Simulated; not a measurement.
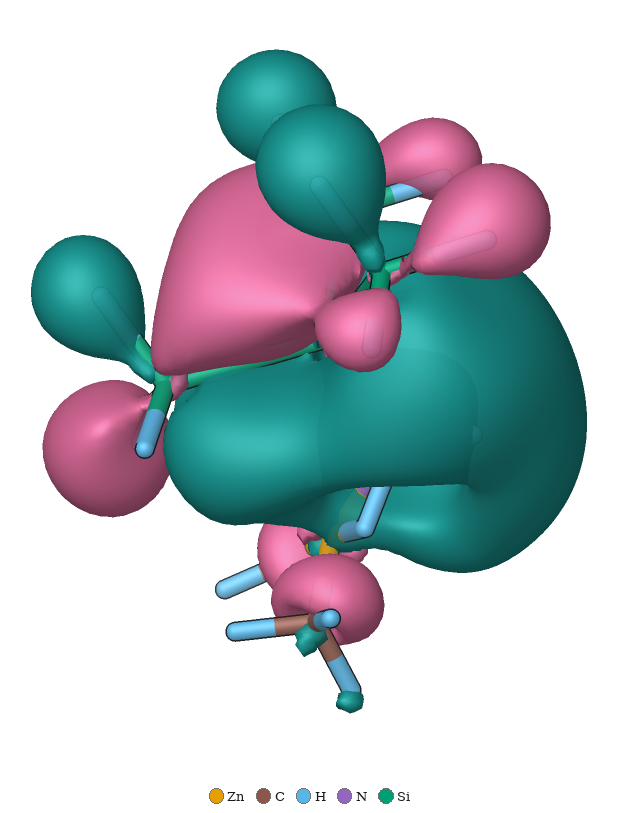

Figure. C2H17NSi4Zn. The LUMO at ±0.05 Å⁻³ᐟ² (teal and pink are the two phases), seen at an oblique angle.

A transition-state structure; geometry: PBE0-D4/def2-TZVP.

Level of theory: RKS PBE0-D4/def2-TZVPP.

```tsv
atom	x (Å)	y (Å)	z (Å)
Zn	-0.9282	0.1810	-1.7872
C	-2.7739	0.0592	-0.5574
C	-0.4261	1.1041	-3.4252
H	-1.5722	-0.6898	-0.2927
N	-0.3349	-1.1362	-0.3129
Si	0.7497	-0.5407	0.9132
Si	0.6919	-1.7663	2.9105
Si	2.9642	-0.4009	0.1552
Si	0.0766	1.6642	1.3527
H	-3.4537	-0.2314	-1.3645
H	-2.8603	1.1400	-0.4017
H	-3.1649	-0.4057	0.3546
H	-0.7977	2.1312	-3.4173
H	0.6600	1.1293	-3.5363
H	-0.8477	0.5994	-4.2978
H	-0.2118	-2.1069	-0.5797
H	1.1265	-3.1730	2.6799
H	-0.6862	-1.7932	3.4745
H	1.6052	-1.1528	3.9142
H	3.8544	0.1488	1.2148
H	3.0421	0.4874	-1.0389
H	3.4743	-1.7451	-0.2366
H	-0.1314	2.3738	0.0527
H	1.1398	2.3815	2.1062
H	-1.1961	1.7424	2.1200
```

Question: Where does this orbital lie, and at what energy?

Answer: By Hirshfeld shares it lies mainly on Si6 (about 25 %), Si7 (about 15 %), Si9 (about 10 %), Si8 (about 10 %), N5 (about 5 %) and Zn1 (about 5 %). Its energy is −0.80 eV.

Timing: the PBE0-D4/def2-TZVPP run behind this (25 atoms in its input) took 5 s of wall time on one NVIDIA H100 GPU, with 11 threads of AMD EPYC 7R13. The command was `dft run in.yaml --threads 11 --pin off --events-out ev --progress --plain --max-ram 174080MiB --backend cuda --devices 0, --max-vram 75GiB`. The host was shared, so the time is rough. The program was a development build.
